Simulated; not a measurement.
## AlNH4: molecular dynamics (part 1 of 4)

The run: molecular dynamics of AlNH4. Method and program: RKS B3LYP/def2-SVP.

It belongs to a series of runs on one base structure; here: dynamics from the start. Figures and captions count atoms from 1; the log counts them from 0 in places.

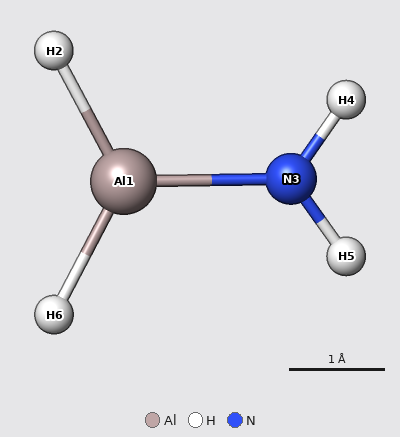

**Figure 1.** The structure as given in the input (ball-and-stick view, seen on its broad side; atoms are numbered from 1 in the order of the input). Sticks mark near contacts.

## Input
```yaml
crystal:
  periodic: [false, false, false]
  atoms:
    - { symbol: Al, position_ang: [0.034991, -9.6e-05, -0.019875] }
    - { symbol: H, position_ang: [0.033576, -0.564816, 1.4593] }
    - { symbol: "N", position_ang: [1.572802, -4.2e-05, -0.907804] }
    - { symbol: H, position_ang: [2.46036, -0.334812, -0.542838] }
    - { symbol: H, position_ang: [1.699154, 0.335089, -1.859022] }
    - { symbol: H, position_ang: [-1.245783, 0.564677, -0.759761] }
basis:
  gaussian: { orbitals: def2-SVP }
hamiltonian:
  xc: b3lyp
md:
  timestep: 0.5
  n_steps: 150
  ensemble: nvt_langevin
  temperature: 3000.0
  initial_velocities: maxwell_boltzmann
  seed: 908120
  friction: 0.001
```

Run as:
```bash
dft run input.yaml --threads 1 --pin off --max-ram 2048MiB --backend cpu --events-out ev --progress --plain --runs-dir out
```

## The program's output
```
Engine: dft, aarch64-unknown-linux-gnu
Functional definition: B3LYP
  parameter a0 = 0.2
  parameter ax = 0.72
  parameter ac = 0.81
  exchange = (1 - a0 - ax)*slater_x + ax*b88_x + a0*exact_x
  correlation = (1 - ac)*vwn_rpa_c + ac*lyp_c
547 factors; integrals over basis functions are off by at most 4.5e-4 eV
mean field evaluation 1: about -8143.0783 eV, gradient 5.8e1 eV
mean field evaluation 2: about -8117.3970 eV, gradient 1.1e2 eV
mean field evaluation 4: about -8150.0806 eV, gradient 1.6e0 eV
mean field evaluation 8: about -8150.0895 eV, gradient 5.3e-2 eV
mean field -8150.08951362 eV, -299.5102652965 hartree, gradient 1.3e-5 eV, S^2 0.000000; 0 other end points of the search recorded, 0 dependent functions left out
the calculation of the forces begins
reference -8150.08974051 eV, -299.5102736346 hartree; 12, 12 occupied and 40, 40 virtual orbitals, 547 factors
md step     0: t =     0.00 fs  T =  2500.0 K  F+E_penalty+E_count = -8150.08951362 eV  E_kin = 1.938900 eV  (22 SCF iters)
these checks for a lower state are left out or cut short: starts, cluster_reference, orbital_swaps, neighbouring_geometries, increment
547 factors; integrals over basis functions are off by at most 4.5e-4 eV
mean field evaluation 16: about -8150.0594 eV, gradient 1.3e-2 eV
mean field -8150.05993479 eV, -299.5091782946 hartree, gradient 1.8e-5 eV, S^2 0.000000; 0 other end points of the search recorded, 0 dependent functions left out
the calculation of the forces begins
reference -8150.06016184 eV, -299.5091866383 hartree; 12, 12 occupied and 40, 40 virtual orbitals, 547 factors
md step     1: t =     0.50 fs  T =  2476.8 K  F+E_penalty+E_count = -8150.05993479 eV  E_kin = 1.920913 eV  (21 SCF iters)
[... from here on the SCF iterations and repeated set-up lines of each step are left out, up to the last step ...]
md step     2: t =     1.00 fs  T =  2430.6 K  F+E_penalty+E_count = -8149.98193282 eV  E_kin = 1.885101 eV  (22 SCF iters)
md step     3: t =     1.50 fs  T =  2307.0 K  F+E_penalty+E_count = -8149.87280387 eV  E_kin = 1.789237 eV  (22 SCF iters)
md step     4: t =     2.00 fs  T =  2124.5 K  F+E_penalty+E_count = -8149.75099000 eV  E_kin = 1.647648 eV  (22 SCF iters)
md step     5: t =     2.50 fs  T =  2028.3 K  F+E_penalty+E_count = -8149.63393245 eV  E_kin = 1.573103 eV  (22 SCF iters)
md step     6: t =     3.00 fs  T =  1865.6 K  F+E_penalty+E_count = -8149.53555314 eV  E_kin = 1.446911 eV  (22 SCF iters)
md step     7: t =     3.50 fs  T =  1803.5 K  F+E_penalty+E_count = -8149.46359561 eV  E_kin = 1.398760 eV  (22 SCF iters)
md step     8: t =     4.00 fs  T =  1752.1 K  F+E_penalty+E_count = -8149.41715125 eV  E_kin = 1.358885 eV  (21 SCF iters)
md step     9: t =     4.50 fs  T =  1642.4 K  F+E_penalty+E_count = -8149.39043477 eV  E_kin = 1.273801 eV  (21 SCF iters)
md step    10: t =     5.00 fs  T =  1621.6 K  F+E_penalty+E_count = -8149.36968148 eV  E_kin = 1.257686 eV  (21 SCF iters)
md step    11: t =     5.50 fs  T =  1546.6 K  F+E_penalty+E_count = -8149.33907115 eV  E_kin = 1.199442 eV  (21 SCF iters)
md step    12: t =     6.00 fs  T =  1480.3 K  F+E_penalty+E_count = -8149.28636806 eV  E_kin = 1.148044 eV  (21 SCF iters)
md step    13: t =     6.50 fs  T =  1381.9 K  F+E_penalty+E_count = -8149.21381450 eV  E_kin = 1.071710 eV  (21 SCF iters)
md step    14: t =     7.00 fs  T =  1256.7 K  F+E_penalty+E_count = -8149.14541189 eV  E_kin = 0.974651 eV  (21 SCF iters)
md step    15: t =     7.50 fs  T =  1326.8 K  F+E_penalty+E_count = -8149.11362826 eV  E_kin = 1.029035 eV  (21 SCF iters)
md step    16: t =     8.00 fs  T =  1350.1 K  F+E_penalty+E_count = -8149.13299504 eV  E_kin = 1.047052 eV  (21 SCF iters)
md step    17: t =     8.50 fs  T =  1374.4 K  F+E_penalty+E_count = -8149.18392409 eV  E_kin = 1.065901 eV  (21 SCF iters)
md step    18: t =     9.00 fs  T =  1462.9 K  F+E_penalty+E_count = -8149.22482371 eV  E_kin = 1.134529 eV  (21 SCF iters)
md step    19: t =     9.50 fs  T =  1453.1 K  F+E_penalty+E_count = -8149.23197458 eV  E_kin = 1.126986 eV  (21 SCF iters)
md step    20: t =    10.00 fs  T =  1480.2 K  F+E_penalty+E_count = -8149.20292713 eV  E_kin = 1.147987 eV  (23 SCF iters)
md step    21: t =    10.50 fs  T =  1403.7 K  F+E_penalty+E_count = -8149.14838757 eV  E_kin = 1.088659 eV  (22 SCF iters)
md step    22: t =    11.00 fs  T =  1330.9 K  F+E_penalty+E_count = -8149.08887097 eV  E_kin = 1.032180 eV  (22 SCF iters)
md step    23: t =    11.50 fs  T =  1235.5 K  F+E_penalty+E_count = -8149.04319091 eV  E_kin = 0.958240 eV  (21 SCF iters)
md step    24: t =    12.00 fs  T =  1177.4 K  F+E_penalty+E_count = -8149.02550061 eV  E_kin = 0.913173 eV  (21 SCF iters)
md step    25: t =    12.50 fs  T =  1191.7 K  F+E_penalty+E_count = -8149.03999224 eV  E_kin = 0.924273 eV  (21 SCF iters)
md step    26: t =    13.00 fs  T =  1271.6 K  F+E_penalty+E_count = -8149.08318876 eV  E_kin = 0.986198 eV  (21 SCF iters)
md step    27: t =    13.50 fs  T =  1337.2 K  F+E_penalty+E_count = -8149.15176824 eV  E_kin = 1.037083 eV  (22 SCF iters)
md step    28: t =    14.00 fs  T =  1460.1 K  F+E_penalty+E_count = -8149.23200324 eV  E_kin = 1.132433 eV  (22 SCF iters)
md step    29: t =    14.50 fs  T =  1514.3 K  F+E_penalty+E_count = -8149.30307685 eV  E_kin = 1.174449 eV  (22 SCF iters)
md step    30: t =    15.00 fs  T =  1526.3 K  F+E_penalty+E_count = -8149.34947099 eV  E_kin = 1.183760 eV  (22 SCF iters)
md step    31: t =    15.50 fs  T =  1558.5 K  F+E_penalty+E_count = -8149.36648946 eV  E_kin = 1.208743 eV  (22 SCF iters)
md step    32: t =    16.00 fs  T =  1575.6 K  F+E_penalty+E_count = -8149.36103751 eV  E_kin = 1.221940 eV  (22 SCF iters)
md step    33: t =    16.50 fs  T =  1604.0 K  F+E_penalty+E_count = -8149.35569672 eV  E_kin = 1.244034 eV  (21 SCF iters)
md step    34: t =    17.00 fs  T =  1652.0 K  F+E_penalty+E_count = -8149.37558764 eV  E_kin = 1.281255 eV  (21 SCF iters)
md step    35: t =    17.50 fs  T =  1787.5 K  F+E_penalty+E_count = -8149.42661858 eV  E_kin = 1.386302 eV  (21 SCF iters)
md step    36: t =    18.00 fs  T =  1910.1 K  F+E_penalty+E_count = -8149.49537142 eV  E_kin = 1.481387 eV  (21 SCF iters)
md step    37: t =    18.50 fs  T =  2033.1 K  F+E_penalty+E_count = -8149.54730423 eV  E_kin = 1.576811 eV  (21 SCF iters)
md step    38: t =    19.00 fs  T =  1967.6 K  F+E_penalty+E_count = -8149.55661376 eV  E_kin = 1.525973 eV  (21 SCF iters)
md step    39: t =    19.50 fs  T =  1908.6 K  F+E_penalty+E_count = -8149.52025385 eV  E_kin = 1.480270 eV  (21 SCF iters)
md step    40: t =    20.00 fs  T =  1842.8 K  F+E_penalty+E_count = -8149.44943060 eV  E_kin = 1.429212 eV  (21 SCF iters)
md step    41: t =    20.50 fs  T =  1792.0 K  F+E_penalty+E_count = -8149.36015809 eV  E_kin = 1.389805 eV  (22 SCF iters)
md step    42: t =    21.00 fs  T =  1702.7 K  F+E_penalty+E_count = -8149.26272589 eV  E_kin = 1.320546 eV  (22 SCF iters)
md step    43: t =    21.50 fs  T =  1617.9 K  F+E_penalty+E_count = -8149.16564143 eV  E_kin = 1.254781 eV  (22 SCF iters)
md step    44: t =    22.00 fs  T =  1559.6 K  F+E_penalty+E_count = -8149.07683522 eV  E_kin = 1.209546 eV  (22 SCF iters)
md step    45: t =    22.50 fs  T =  1443.8 K  F+E_penalty+E_count = -8149.00225641 eV  E_kin = 1.119764 eV  (22 SCF iters)
md step    46: t =    23.00 fs  T =  1377.2 K  F+E_penalty+E_count = -8148.94562549 eV  E_kin = 1.068091 eV  (22 SCF iters)
md step    47: t =    23.50 fs  T =  1386.0 K  F+E_penalty+E_count = -8148.90713820 eV  E_kin = 1.074918 eV  (22 SCF iters)
md step    48: t =    24.00 fs  T =  1326.3 K  F+E_penalty+E_count = -8148.88300688 eV  E_kin = 1.028591 eV  (22 SCF iters)
md step    49: t =    24.50 fs  T =  1309.6 K  F+E_penalty+E_count = -8148.86143915 eV  E_kin = 1.015659 eV  (22 SCF iters)
md step    50: t =    25.00 fs  T =  1320.1 K  F+E_penalty+E_count = -8148.83022841 eV  E_kin = 1.023837 eV  (22 SCF iters)
md step    51: t =    25.50 fs  T =  1262.6 K  F+E_penalty+E_count = -8148.78031117 eV  E_kin = 0.979243 eV  (22 SCF iters)
md step    52: t =    26.00 fs  T =  1200.9 K  F+E_penalty+E_count = -8148.71667129 eV  E_kin = 0.931357 eV  (22 SCF iters)
md step    53: t =    26.50 fs  T =  1122.7 K  F+E_penalty+E_count = -8148.66245114 eV  E_kin = 0.870745 eV  (22 SCF iters)
md step    54: t =    27.00 fs  T =  1095.9 K  F+E_penalty+E_count = -8148.64094952 eV  E_kin = 0.849921 eV  (21 SCF iters)
md step    55: t =    27.50 fs  T =  1106.2 K  F+E_penalty+E_count = -8148.66463447 eV  E_kin = 0.857962 eV  (22 SCF iters)
md step    56: t =    28.00 fs  T =  1153.8 K  F+E_penalty+E_count = -8148.72512323 eV  E_kin = 0.894855 eV  (21 SCF iters)
md step    57: t =    28.50 fs  T =  1206.5 K  F+E_penalty+E_count = -8148.79207626 eV  E_kin = 0.935721 eV  (21 SCF iters)
md step    58: t =    29.00 fs  T =  1218.7 K  F+E_penalty+E_count = -8148.83699738 eV  E_kin = 0.945148 eV  (21 SCF iters)
md step    59: t =    29.50 fs  T =  1227.5 K  F+E_penalty+E_count = -8148.84677706 eV  E_kin = 0.951983 eV  (21 SCF iters)
md step    60: t =    30.00 fs  T =  1161.7 K  F+E_penalty+E_count = -8148.82287885 eV  E_kin = 0.900966 eV  (22 SCF iters)
md step    61: t =    30.50 fs  T =  1080.6 K  F+E_penalty+E_count = -8148.77963886 eV  E_kin = 0.838075 eV  (22 SCF iters)
md step    62: t =    31.00 fs  T =   978.0 K  F+E_penalty+E_count = -8148.73381835 eV  E_kin = 0.758495 eV  (22 SCF iters)
md step    63: t =    31.50 fs  T =   968.9 K  F+E_penalty+E_count = -8148.69824487 eV  E_kin = 0.751404 eV  (25 SCF iters)
md step    64: t =    32.00 fs  T =   949.9 K  F+E_penalty+E_count = -8148.68711539 eV  E_kin = 0.736742 eV  (22 SCF iters)
md step    65: t =    32.50 fs  T =   955.9 K  F+E_penalty+E_count = -8148.70528618 eV  E_kin = 0.741353 eV  (22 SCF iters)
md step    66: t =    33.00 fs  T =   990.4 K  F+E_penalty+E_count = -8148.74158655 eV  E_kin = 0.768143 eV  (22 SCF iters)
md step    67: t =    33.50 fs  T =  1032.7 K  F+E_penalty+E_count = -8148.78617265 eV  E_kin = 0.800928 eV  (22 SCF iters)
md step    68: t =    34.00 fs  T =  1062.4 K  F+E_penalty+E_count = -8148.83216095 eV  E_kin = 0.823977 eV  (22 SCF iters)
md step    69: t =    34.50 fs  T =  1128.0 K  F+E_penalty+E_count = -8148.86843249 eV  E_kin = 0.874848 eV  (21 SCF iters)
md step    70: t =    35.00 fs  T =  1159.6 K  F+E_penalty+E_count = -8148.88584695 eV  E_kin = 0.899371 eV  (21 SCF iters)
md step    71: t =    35.50 fs  T =  1193.5 K  F+E_penalty+E_count = -8148.89036188 eV  E_kin = 0.925595 eV  (21 SCF iters)
md step    72: t =    36.00 fs  T =  1208.7 K  F+E_penalty+E_count = -8148.89469902 eV  E_kin = 0.937438 eV  (20 SCF iters)
md step    73: t =    36.50 fs  T =  1232.5 K  F+E_penalty+E_count = -8148.91579425 eV  E_kin = 0.955858 eV  (20 SCF iters)
md step    74: t =    37.00 fs  T =  1347.5 K  F+E_penalty+E_count = -8148.97600731 eV  E_kin = 1.045094 eV  (20 SCF iters)
md step    75: t =    37.50 fs  T =  1461.7 K  F+E_penalty+E_count = -8149.07359723 eV  E_kin = 1.133623 eV  (21 SCF iters)
md step    76: t =    38.00 fs  T =  1634.8 K  F+E_penalty+E_count = -8149.19163591 eV  E_kin = 1.267891 eV  (21 SCF iters)
md step    77: t =    38.50 fs  T =  1741.9 K  F+E_penalty+E_count = -8149.30821449 eV  E_kin = 1.350948 eV  (21 SCF iters)
md step    78: t =    39.00 fs  T =  1905.9 K  F+E_penalty+E_count = -8149.40235817 eV  E_kin = 1.478155 eV  (21 SCF iters)
md step    79: t =    39.50 fs  T =  1940.3 K  F+E_penalty+E_count = -8149.46720078 eV  E_kin = 1.504810 eV  (21 SCF iters)
md step    80: t =    40.00 fs  T =  1970.5 K  F+E_penalty+E_count = -8149.50650371 eV  E_kin = 1.528250 eV  (21 SCF iters)
md step    81: t =    40.50 fs  T =  1963.6 K  F+E_penalty+E_count = -8149.52628289 eV  E_kin = 1.522865 eV  (22 SCF iters)
md step    82: t =    41.00 fs  T =  1986.4 K  F+E_penalty+E_count = -8149.54039409 eV  E_kin = 1.540557 eV  (22 SCF iters)
md step    83: t =    41.50 fs  T =  2058.0 K  F+E_penalty+E_count = -8149.56656413 eV  E_kin = 1.596071 eV  (22 SCF iters)
md step    84: t =    42.00 fs  T =  2106.8 K  F+E_penalty+E_count = -8149.61269622 eV  E_kin = 1.633984 eV  (22 SCF iters)
md step    85: t =    42.50 fs  T =  2247.8 K  F+E_penalty+E_count = -8149.68147277 eV  E_kin = 1.743310 eV  (22 SCF iters)
md step    86: t =    43.00 fs  T =  2392.5 K  F+E_penalty+E_count = -8149.76206013 eV  E_kin = 1.855520 eV  (21 SCF iters)
md step    87: t =    43.50 fs  T =  2511.9 K  F+E_penalty+E_count = -8149.84084330 eV  E_kin = 1.948110 eV  (23 SCF iters)
md step    88: t =    44.00 fs  T =  2574.6 K  F+E_penalty+E_count = -8149.90187308 eV  E_kin = 1.996778 eV  (21 SCF iters)
md step    89: t =    44.50 fs  T =  2628.7 K  F+E_penalty+E_count = -8149.92532988 eV  E_kin = 2.038710 eV  (21 SCF iters)
md step    90: t =    45.00 fs  T =  2572.0 K  F+E_penalty+E_count = -8149.89410901 eV  E_kin = 1.994771 eV  (21 SCF iters)
md step    91: t =    45.50 fs  T =  2425.6 K  F+E_penalty+E_count = -8149.80684366 eV  E_kin = 1.881162 eV  (21 SCF iters)
md step    92: t =    46.00 fs  T =  2286.8 K  F+E_penalty+E_count = -8149.68247140 eV  E_kin = 1.773586 eV  (20 SCF iters)
md step    93: t =    46.50 fs  T =  2087.2 K  F+E_penalty+E_count = -8149.55278454 eV  E_kin = 1.618786 eV  (21 SCF iters)
md step    94: t =    47.00 fs  T =  1865.8 K  F+E_penalty+E_count = -8149.45397647 eV  E_kin = 1.447009 eV  (21 SCF iters)
md step    95: t =    47.50 fs  T =  1821.7 K  F+E_penalty+E_count = -8149.39876102 eV  E_kin = 1.412823 eV  (22 SCF iters)
md step    96: t =    48.00 fs  T =  1836.9 K  F+E_penalty+E_count = -8149.36613866 eV  E_kin = 1.424659 eV  (22 SCF iters)
md step    97: t =    48.50 fs  T =  1794.9 K  F+E_penalty+E_count = -8149.32647494 eV  E_kin = 1.392044 eV  (22 SCF iters)
md step    98: t =    49.00 fs  T =  1749.6 K  F+E_penalty+E_count = -8149.26034867 eV  E_kin = 1.356902 eV  (22 SCF iters)
md step    99: t =    49.50 fs  T =  1644.0 K  F+E_penalty+E_count = -8149.16613375 eV  E_kin = 1.275023 eV  (22 SCF iters)
md step   100: t =    50.00 fs  T =  1535.6 K  F+E_penalty+E_count = -8149.05451274 eV  E_kin = 1.190917 eV  (22 SCF iters)
md step   101: t =    50.50 fs  T =  1332.7 K  F+E_penalty+E_count = -8148.94622192 eV  E_kin = 1.033591 eV  (22 SCF iters)
md step   102: t =    51.00 fs  T =  1256.6 K  F+E_penalty+E_count = -8148.85912972 eV  E_kin = 0.974593 eV  (22 SCF iters)
md step   103: t =    51.50 fs  T =  1166.5 K  F+E_penalty+E_count = -8148.80147371 eV  E_kin = 0.904676 eV  (21 SCF iters)
md step   104: t =    52.00 fs  T =  1136.6 K  F+E_penalty+E_count = -8148.77798591 eV  E_kin = 0.881515 eV  (22 SCF iters)
md step   105: t =    52.50 fs  T =  1116.5 K  F+E_penalty+E_count = -8148.78033948 eV  E_kin = 0.865935 eV  (22 SCF iters)
md step   106: t =    53.00 fs  T =  1119.3 K  F+E_penalty+E_count = -8148.79529628 eV  E_kin = 0.868104 eV  (22 SCF iters)
md step   107: t =    53.50 fs  T =  1147.9 K  F+E_penalty+E_count = -8148.80727578 eV  E_kin = 0.890267 eV  (22 SCF iters)
md step   108: t =    54.00 fs  T =  1163.3 K  F+E_penalty+E_count = -8148.80256027 eV  E_kin = 0.902227 eV  (22 SCF iters)
md step   109: t =    54.50 fs  T =  1119.1 K  F+E_penalty+E_count = -8148.77796475 eV  E_kin = 0.867894 eV  (23 SCF iters)
md step   110: t =    55.00 fs  T =  1110.0 K  F+E_penalty+E_count = -8148.74586318 eV  E_kin = 0.860893 eV  (22 SCF iters)
md step   111: t =    55.50 fs  T =  1087.2 K  F+E_penalty+E_count = -8148.72603302 eV  E_kin = 0.843208 eV  (22 SCF iters)
md step   112: t =    56.00 fs  T =  1099.4 K  F+E_penalty+E_count = -8148.72587728 eV  E_kin = 0.852656 eV  (22 SCF iters)
md step   113: t =    56.50 fs  T =  1154.0 K  F+E_penalty+E_count = -8148.74630461 eV  E_kin = 0.895023 eV  (22 SCF iters)
md step   114: t =    57.00 fs  T =  1188.5 K  F+E_penalty+E_count = -8148.78976309 eV  E_kin = 0.921788 eV  (22 SCF iters)
md step   115: t =    57.50 fs  T =  1246.8 K  F+E_penalty+E_count = -8148.85208734 eV  E_kin = 0.966950 eV  (22 SCF iters)
md step   116: t =    58.00 fs  T =  1346.9 K  F+E_penalty+E_count = -8148.92887890 eV  E_kin = 1.044612 eV  (22 SCF iters)
md step   117: t =    58.50 fs  T =  1442.6 K  F+E_penalty+E_count = -8149.01814966 eV  E_kin = 1.118836 eV  (22 SCF iters)
md step   118: t =    59.00 fs  T =  1556.2 K  F+E_penalty+E_count = -8149.11106122 eV  E_kin = 1.206941 eV  (22 SCF iters)
md step   119: t =    59.50 fs  T =  1702.1 K  F+E_penalty+E_count = -8149.19384179 eV  E_kin = 1.320067 eV  (22 SCF iters)
md step   120: t =    60.00 fs  T =  1739.7 K  F+E_penalty+E_count = -8149.25794116 eV  E_kin = 1.349253 eV  (22 SCF iters)
md step   121: t =    60.50 fs  T =  1749.6 K  F+E_penalty+E_count = -8149.30549358 eV  E_kin = 1.356899 eV  (22 SCF iters)
md step   122: t =    61.00 fs  T =  1806.1 K  F+E_penalty+E_count = -8149.34050954 eV  E_kin = 1.400735 eV  (22 SCF iters)
md step   123: t =    61.50 fs  T =  1888.7 K  F+E_penalty+E_count = -8149.36954610 eV  E_kin = 1.464816 eV  (22 SCF iters)
md step   124: t =    62.00 fs  T =  1890.2 K  F+E_penalty+E_count = -8149.39467049 eV  E_kin = 1.465953 eV  (22 SCF iters)
md step   125: t =    62.50 fs  T =  1952.1 K  F+E_penalty+E_count = -8149.41643095 eV  E_kin = 1.513936 eV  (22 SCF iters)
md step   126: t =    63.00 fs  T =  1955.3 K  F+E_penalty+E_count = -8149.43657383 eV  E_kin = 1.516426 eV  (22 SCF iters)
md step   127: t =    63.50 fs  T =  2028.0 K  F+E_penalty+E_count = -8149.45912721 eV  E_kin = 1.572799 eV  (22 SCF iters)
md step   128: t =    64.00 fs  T =  2066.4 K  F+E_penalty+E_count = -8149.48710242 eV  E_kin = 1.602607 eV  (22 SCF iters)
md step   129: t =    64.50 fs  T =  2065.9 K  F+E_penalty+E_count = -8149.52322016 eV  E_kin = 1.602199 eV  (22 SCF iters)
md step   130: t =    65.00 fs  T =  2098.9 K  F+E_penalty+E_count = -8149.56604339 eV  E_kin = 1.627851 eV  (22 SCF iters)
md step   131: t =    65.50 fs  T =  2129.7 K  F+E_penalty+E_count = -8149.60266671 eV  E_kin = 1.651675 eV  (21 SCF iters)
md step   132: t =    66.00 fs  T =  2120.8 K  F+E_penalty+E_count = -8149.61881799 eV  E_kin = 1.644826 eV  (21 SCF iters)
md step   133: t =    66.50 fs  T =  2064.2 K  F+E_penalty+E_count = -8149.60841221 eV  E_kin = 1.600898 eV  (21 SCF iters)
md step   134: t =    67.00 fs  T =  2019.5 K  F+E_penalty+E_count = -8149.57868353 eV  E_kin = 1.566253 eV  (21 SCF iters)
md step   135: t =    67.50 fs  T =  1907.8 K  F+E_penalty+E_count = -8149.54610159 eV  E_kin = 1.479609 eV  (21 SCF iters)
md step   136: t =    68.00 fs  T =  1885.7 K  F+E_penalty+E_count = -8149.52701784 eV  E_kin = 1.462509 eV  (21 SCF iters)
md step   137: t =    68.50 fs  T =  1829.5 K  F+E_penalty+E_count = -8149.52030274 eV  E_kin = 1.418859 eV  (21 SCF iters)
md step   138: t =    69.00 fs  T =  1772.2 K  F+E_penalty+E_count = -8149.50875782 eV  E_kin = 1.374441 eV  (22 SCF iters)
md step   139: t =    69.50 fs  T =  1663.6 K  F+E_penalty+E_count = -8149.47948372 eV  E_kin = 1.290249 eV  (22 SCF iters)
md step   140: t =    70.00 fs  T =  1624.5 K  F+E_penalty+E_count = -8149.42935707 eV  E_kin = 1.259899 eV  (22 SCF iters)
md step   141: t =    70.50 fs  T =  1515.6 K  F+E_penalty+E_count = -8149.36256454 eV  E_kin = 1.175459 eV  (22 SCF iters)
md step   142: t =    71.00 fs  T =  1403.4 K  F+E_penalty+E_count = -8149.29048535 eV  E_kin = 1.088421 eV  (22 SCF iters)
md step   143: t =    71.50 fs  T =  1290.8 K  F+E_penalty+E_count = -8149.22670162 eV  E_kin = 1.001062 eV  (22 SCF iters)
md step   144: t =    72.00 fs  T =  1252.5 K  F+E_penalty+E_count = -8149.17415208 eV  E_kin = 0.971423 eV  (21 SCF iters)
md step   145: t =    72.50 fs  T =  1182.9 K  F+E_penalty+E_count = -8149.13542266 eV  E_kin = 0.917384 eV  (21 SCF iters)
md step   146: t =    73.00 fs  T =  1112.6 K  F+E_penalty+E_count = -8149.11141373 eV  E_kin = 0.862857 eV  (21 SCF iters)
md step   147: t =    73.50 fs  T =  1111.9 K  F+E_penalty+E_count = -8149.09627672 eV  E_kin = 0.862346 eV  (21 SCF iters)
md step   148: t =    74.00 fs  T =  1066.5 K  F+E_penalty+E_count = -8149.08363688 eV  E_kin = 0.827147 eV  (22 SCF iters)
md step   149: t =    74.50 fs  T =  1080.0 K  F+E_penalty+E_count = -8149.06653751 eV  E_kin = 0.837627 eV  (22 SCF iters)
these checks for a lower state are left out or cut short: starts, cluster_reference, orbital_swaps, neighbouring_geometries, increment
547 factors; integrals over basis functions are off by at most 6.5e-4 eV
mean field -8149.03689886 eV, -299.4715824175 hartree, gradient 1.4e-5 eV, S^2 0.000000; 0 other end points of the search recorded, 0 dependent functions left out
the calculation of the forces begins
reference -8149.03713023 eV, -299.4715909203 hartree; 12, 12 occupied and 40, 40 virtual orbitals, 547 factors
547 factors; integrals over basis functions are off by at most 6.5e-4 eV
mean field evaluation 864: about -8149.0368 eV, gradient 1.1e-1 eV
mean field -8149.03689886 eV, -299.4715824175 hartree, gradient 1.4e-5 eV, S^2 0.000000; 1 other end points of the search recorded, 0 dependent functions left out
the calculation of the forces begins
reference -8149.03713023 eV, -299.4715909203 hartree; 12, 12 occupied and 40, 40 virtual orbitals, 547 factors
md step   150: t =    75.00 fs  T =  1007.8 K  F+E_penalty+E_count = -8149.03689886 eV  E_kin = 0.781597 eV  (23 SCF iters)
```

The B3LYP/def2-SVP dynamics run behind this (6 atoms in its input) needed 2.6 min (wall time) on one thread of Arm Neoverse V1, with a peak memory of 0.089 GiB. The host was shared with other jobs. The program was a development build.
